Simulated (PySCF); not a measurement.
**C2HClF2 (SMILES F/C=C(\F)Cl) at 5 levels**

Aim: a comparison of 5 runs (HF/3-21G, HF/6-31G, HF/def2-SVP, PBE0/def2-SVP, PBE/pcseg-2) of C2HClF2. Input form: a Python script.

Program for the calculation: PySCF 2.14.0.

## 1. The molecule

C2HClF2: 6 atoms, total charge 0, spin state singlet. SMILES: `F/C=C(\F)Cl`. The shape is that of a PBE0-D4/def2-TZVP optimisation.

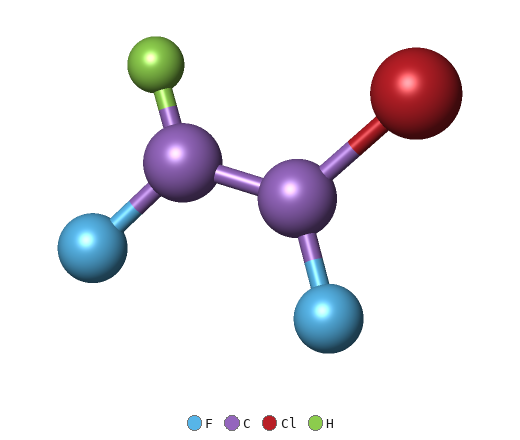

Viewed from a chosen angle; fluorine blue, carbon purple, chlorine red, hydrogen green.

## 2. Energy and gradient at HF/3-21G (run 1)

The input, mol.xyz:

```xyz
6

F      0.146600    -1.084800     1.451900
C     -0.051300     0.001600     0.711600
C      0.060900    -0.043500    -0.606500
F      0.370700    -1.149700    -1.255800
Cl    -0.180800     1.313400    -1.603300
H     -0.304100     0.899300     1.256000
```

The input, run.py:

```python
import pyscf.grad
from pyscf import gto

mol = gto.M(
    atom='mol.xyz',
    charge=0,
    max_memory=1860,
    verbose=3,
    basis='3-21g',
)

hf = mol.RHF()
hf.conv_tol = 1e-10
hf.kernel()
if not hf.converged:
    hf = hf.newton().run(hf.mo_coeff, hf.mo_occ)

e_tot = hf.e_tot
print('Final energy', e_tot)
grad = hf.Gradients().kernel()
dip = hf.dip_moment()
pop, q = hf.mulliken_pop()
```

Command:

```console
$ OMP_NUM_THREADS=1 python run.py
```

The log of the run:

```text
converged SCF energy = -730.91977634269
Final energy -730.9197763426897
--------------- RHF gradients ---------------
         x                y                z
0 F    -0.0036480301     0.0204123420    -0.0148926171
1 C     0.0034927085    -0.0271016401     0.0374290906
2 C     0.0027150510     0.0114072170    -0.0700398252
3 F    -0.0062577529     0.0223349909     0.0131661668
4 Cl     0.0065647676    -0.0364989738     0.0259914756
5 H    -0.0028667441     0.0094460641     0.0083457093
----------------------------------------------
Dipole moment(X, Y, Z, Debye): -0.48775,  1.77363,  0.92517
 ** Mulliken pop  **
pop of  0 F 1s            1.98534
pop of  0 F 2s            0.44665
pop of  0 F 3s            1.56559
pop of  0 F 2px           0.89552
pop of  0 F 2py           0.74063
pop of  0 F 2pz           0.82179
pop of  0 F 3px           1.02490
pop of  0 F 3py           0.92088
pop of  0 F 3pz           0.96838
pop of  1 C 1s            1.98625
pop of  1 C 2s            0.41324
pop of  1 C 3s            0.76124
pop of  1 C 2px           0.47624
pop of  1 C 2py           0.49660
pop of  1 C 2pz           0.59486
pop of  1 C 3px           0.57136
pop of  1 C 3py           0.27532
pop of  1 C 3pz           0.22012
pop of  2 C 1s            1.98673
pop of  2 C 2s            0.40114
pop of  2 C 3s            0.80833
pop of  2 C 2px           0.51309
pop of  2 C 2py           0.43370
pop of  2 C 2pz           0.60543
pop of  2 C 3px           0.59402
pop of  2 C 3py           0.27457
pop of  2 C 3pz           0.34148
pop of  3 F 1s            1.98551
pop of  3 F 2s            0.44749
pop of  3 F 3s            1.57032
pop of  3 F 2px           0.88998
pop of  3 F 2py           0.72540
pop of  3 F 2pz           0.84178
pop of  3 F 3px           1.01445
pop of  3 F 3py           0.90336
pop of  3 F 3pz           0.97478
pop of  4 Cl 1s           1.99869
pop of  4 Cl 2s           1.96112
pop of  4 Cl 3s           1.14616
pop of  4 Cl 4s           0.80575
pop of  4 Cl 2px          1.97208
pop of  4 Cl 2py          1.96542
pop of  4 Cl 2pz          1.96818
pop of  4 Cl 3px          1.11112
pop of  4 Cl 3py          0.92510
pop of  4 Cl 3pz          1.00694
pop of  4 Cl 4px          0.84743
pop of  4 Cl 4py          0.44002
pop of  4 Cl 4pz          0.64612
pop of  5 H 1s            0.47429
pop of  5 H 2s            0.25515
 ** Mulliken atomic charges  **
charge of    0F =     -0.36968
charge of    1C =      0.20477
charge of    2C =      0.04152
charge of    3F =     -0.35305
charge of    4Cl =      0.20588
charge of    5H =      0.27056
```

It took 1.6 s on 1 thread of Intel Xeon at 2.70GHz, shared host; peak memory 0.12 GiB.

## 3. Energy and gradient at HF/6-31G (run 2)

The input, job.py:

```python
import pyscf.grad
from pyscf import gto

system = gto.M(
    atom='''
F    0.146600  -1.084800   1.451900
C   -0.051300   0.001600   0.711600
C    0.060900  -0.043500  -0.606500
F    0.370700  -1.149700  -1.255800
Cl  -0.180800   1.313400  -1.603300
H   -0.304100   0.899300   1.256000
''',
    charge=0,
    verbose=4,
    basis='6-31g',
    max_memory=1860,
)

mf = system.RHF()
mf.conv_tol = 1e-10
mf.kernel()
if not mf.converged:
    mf = mf.newton().run(mf.mo_coeff, mf.mo_occ)

e_final = mf.e_tot
print('E(%s) = %.9f' % ('HF', e_final))
grad = mf.Gradients().kernel()
mf.analyze()
```

Command:

```console
$ OMP_NUM_THREADS=1 python job.py
```

The log of the run:

```text
PySCF version 2.14.0

[... 79 lines left out ...]
Total Energy =                        -734.494525587996009
[... 8 lines left out ...]
MO #2   energy= -26.3506441744022  occ= 2
[... 6 lines left out ...]
MO #9   energy= -8.07366703879275  occ= 2
[... 6 lines left out ...]
MO #16  energy= -0.76682394162603  occ= 2
[... 6 lines left out ...]
MO #23  energy= -0.508515114837463 occ= 2
[... 6 lines left out ...]
MO #30  energy= 0.522456472071703  occ= 0
[... 6 lines left out ...]
MO #37  energy= 0.794357242638302  occ= 0
[... 6 lines left out ...]
MO #44  energy= 1.51877535926397   occ= 0
[... 6 lines left out ...]
MO #51  energy= 2.53620700145775   occ= 0
[... 60 lines left out ...]
Dipole moment(X, Y, Z, Debye): -0.56794,  2.14969,  0.82018
```

It took 6 s on 1 thread of Intel Xeon at 2.70GHz, shared host; peak memory 0.13 GiB.

Runs 3 to 4 aren't shown in full; the table further down has their settings and results.

## 4. Energy and gradient at PBE/pcseg-2 (run 5)

The input, job.py:

```python
# FC=C(F)Cl
from pyscf import gto, dft

system = gto.M(
    atom=[
    ('F', (0.146600, -1.084800, 1.451900)),
    ('C', (-0.051300, 0.001600, 0.711600)),
    ('C', (0.060900, -0.043500, -0.606500)),
    ('F', (0.370700, -1.149700, -1.255800)),
    ('Cl', (-0.180800, 1.313400, -1.603300)),
    ('H', (-0.304100, 0.899300, 1.256000)),
],
    verbose=4,
    basis='pcseg-2',
    max_memory=1860,
    spin=0,
)

calc0 = dft.RKS(system, xc='pbe')
calc0.conv_tol = 1e-10
calc0.grids.level = 5
calc0.kernel()
if not calc0.converged:
    calc0 = calc0.newton().run(calc0.mo_coeff, calc0.mo_occ)

e_final = calc0.e_tot
print('Final energy', e_final)
grad = calc0.nuc_grad_method().kernel()
calc0.analyze()
```

Command:

```console
$ OMP_NUM_THREADS=1 python job.py
```

The log of the run:

```text
PySCF version 2.14.0

[... 102 lines left out ...]
DFT Exchange-Correlation Energy =      -59.907765150358088
[... 22 lines left out ...]
MO #21  energy= -0.34730478926824  occ= 2
[... 20 lines left out ...]
MO #42  energy= 0.380217966039071  occ= 0
[... 20 lines left out ...]
MO #63  energy= 1.07642714216635   occ= 0
[... 20 lines left out ...]
MO #84  energy= 2.05523235008631   occ= 0
[... 20 lines left out ...]
MO #105 energy= 3.22441759398135   occ= 0
[... 20 lines left out ...]
MO #126 energy= 4.16181673710183   occ= 0
[... 20 lines left out ...]
MO #147 energy= 5.2456504233014    occ= 0
[... 20 lines left out ...]
MO #168 energy= 33.1344258281726   occ= 0
[... 177 lines left out ...]
Dipole moment(X, Y, Z, Debye): -0.33349,  1.28927,  0.39904
```

Run time: 2.3 min. Hardware: 1 thread of Intel Xeon at 2.70GHz, shared host; peak memory 2.2 GiB.

## 5. Overview of the runs

```
run          level  integration grid  energy (Eh)  dipole moment (D)  HOMO energy (eV)  LUMO energy (eV)  wall time
  1       HF/3-21G                 –  -730.919776               2.06            -10.52              4.23      1.6 s
  2       HF/6-31G                 –  -734.494526               2.37            -10.71              3.97        6 s
  3    HF/def2-SVP                 –  -734.268636               1.98            -10.42              4.26      7.8 s
  4  PBE0/def2-SVP                 5  -735.860756               1.49             -7.34              0.26       33 s
  5    PBE/pcseg-2                 5  -736.326951               1.39             -6.21             -1.02    2.3 min
```

## 6. Outcome

| quantity | value |
| --- | --- |
| run 5: total energy | -736.32695 Eh |
| run 5: dipole moment | 1.39 D |
| run 5: HOMO energy | -6.21 eV |
| run 5: LUMO energy | -1.02 eV |
| run 5: HOMO–LUMO gap | 5.19 eV |
| run 5: largest force on an atom | 0.840 eV/Å |

The dipole moment (its size) runs from 1.39 D (PBE/pcseg-2) to 2.37 D (HF/6-31G). The two ends differ in method and basis. The HOMO–LUMO gap runs from 5.19 eV (PBE/pcseg-2) to 14.75 eV (HF/3-21G). Totals of different functionals can't be ranked against each other. All runs together took 3.1 min, the longest 2.3 min.
